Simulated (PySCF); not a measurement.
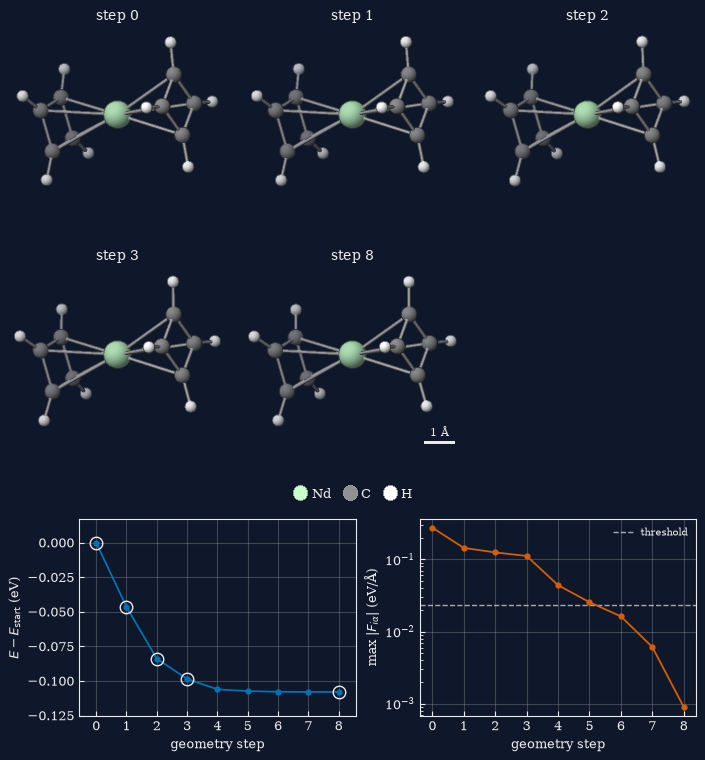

Frames of a relaxation of C₈H₈Nd (charge −1), marked on the history of the run. The picture is a ball-and-stick view, seen at a tilt.

All numbers below come from PySCF, RKS TPSS, Nd lcecp-1-SVP with ECP49, C def2-SVP, H def2-SVP; non-relativistic Hamiltonian with scalar-relativistic core potentials; density fitting. Set-up: symmetry kept (D4).

Question: Describe the path.

Answer: The energy falls by 0.108 eV in 8 geometry steps. The largest force component goes from 0.28 to 0.0009 eV/Å. The largest moves after the best rigid fit, 0.14 Å, are those of H atoms. By element the largest moves are H 0.14 Å, C 0.01 Å. Nd stays in place. Near-neighbour distances that change, for instance: C–Nd 2.643 → 2.657 Å, C–C 1.457 → 1.465 Å, C–H 1.091 → 1.096 Å. Bond angles that change, for instance: Nd–C–H 115.6° → 122.1°. From step 0 to 1: H atoms move most (0.02 Å), energy −0.046 eV. From step 1 to 2: H atoms move most (0.05 Å), energy −0.037 eV. From step 2 to 3: H atoms move most (0.03 Å), energy −0.015 eV. From step 3 to 8: H atoms move most (0.04 Å), energy −0.009 eV.

| step | E − E(0), eV | largest force component, eV/Å |
| --- | --- | --- |
| 0 | 0.0000 | 0.2758 |
| 1 | -0.0464 | 0.1446 |
| 2 | -0.0839 | 0.1253 |
| 3 | -0.0985 | 0.1119 |
| 4 | -0.1061 | 0.0440 |
| 5 | -0.1074 | 0.0255 |
| 6 | -0.1078 | 0.0162 |
| 7 | -0.1080 | 0.0061 |
| 8 | -0.1080 | 0.0009 |

Limits of the set-up: the basis has no diffuse functions, which an anion needs.

Cost: the PySCF run behind this (17 atoms in its input) took 1.9 min (wall time) on 4 threads of Arm Neoverse V1. The host was shared with other jobs.
